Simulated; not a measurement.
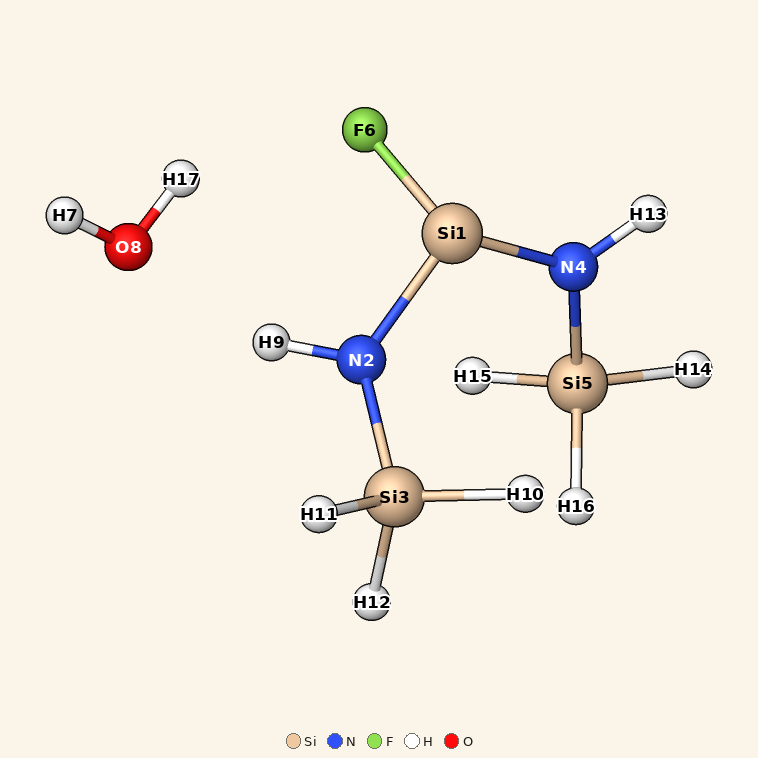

State: neutral, doublet. Harmonic vibrations computed with UKS PBE0-D4/def2-TZVP at a stationary point of the same level.

> Is this a minimum or a saddle point?

A minimum: no imaginary frequency, and the lowest mode lies at 30 cm⁻¹.

> List the wavenumbers.

45 modes: 30, 62, 80, 92, 108, 121, 135, 138, 166, 183, 249, 258, 309, 359, 419, 441, 602, 624, 644, 711, 724, 767, 802, 820, 921, 935, 940, 955, 958, 966, 985, 1013, 1173, 1272, 1633, 2209, 2220, 2224, 2226, 2234, 2237, 3418, 3632, 3811, 3934 cm⁻¹.

The PBE0-D4/def2-TZVP vibrational analysis behind this (17 atoms in its input) took 6.4 min on one NVIDIA H100 GPU, with 4 threads of AMD EPYC 7R13. The host and GPU were shared with other jobs. The program was a development build.
